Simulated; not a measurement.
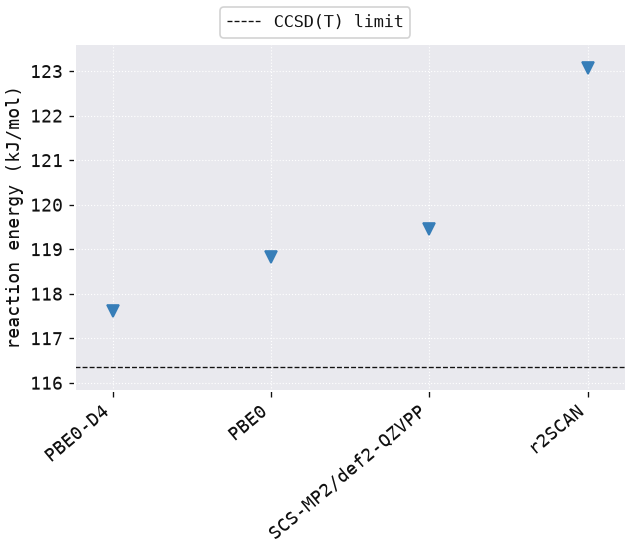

Electronic reaction energy of MgBrF ([F][Mg][Br]) + NH₃ (N) → MgNH₂Br ([NH2][Mg][Br]) + HF (F) (SMILES in brackets) at several levels (functionals in def2-TZVPP unless a basis is named), isolated molecules at PBE0-D4 triple-zeta geometries, minima by their frequencies, no zero-point or thermal terms. The line is frozen-core CCSD(T) at the basis limit (MP2 extrapolated from triple and quadruple zeta, plus CCSD(T) less MP2 in a smaller set). No dispersion term is added to PBE0 and r2SCAN. The distance of SCS-MP2/def2-QZVPP to the limit includes basis error.

What do zero-point energy and temperature add?

Answer. Zero-point change −8.3 kJ/mol; at 298.15 K and 1 bar the CCSD(T) limit plus thermal terms gives an enthalpy of reaction of 109.7 and a free energy of 107.9 kJ/mol (harmonic PBE0-D4 modes, ideal gas).

Give the values.

Answer.
| level | kJ/mol | less CCSD(T) limit |
| --- | --- | --- |
| PBE0-D4 | 117.6 | 1.3 |
| PBE0 | 118.8 | 2.5 |
| SCS-MP2/def2-QZVPP | 119.5 | 3.1 |
| r2SCAN | 123.1 | 6.7 |
| CCSD(T) limit | 116.4 | 0.0 |

Note: no scalar relativity up to krypton; outer-core shells are correlated without core-valence functions, which makes the correlated values less sure.
